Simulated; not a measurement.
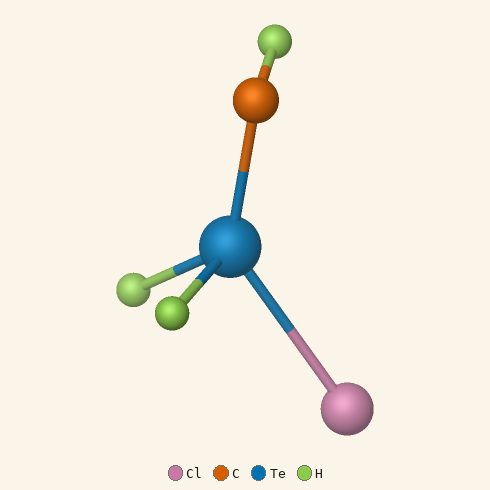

Ball-and-stick drawing of a structure. Every bond is drawn as one stick, whatever its order.

Computed geometry: PBE-D4/def2-SVP optimisation. No frequency run is at hand to confirm it as a minimum.

### Give the formula.

CH₃ClTe, 6 atoms: 1 carbon, 3 hydrogen, 1 chlorine and 1 tellurium.

### Which point group does it belong to?

C1.

The run behind this (6 atoms in its input) needed 19 s of wall time on 2 threads of Arm Neoverse V2. The host was shared, so the time is rough. The program was a development build.
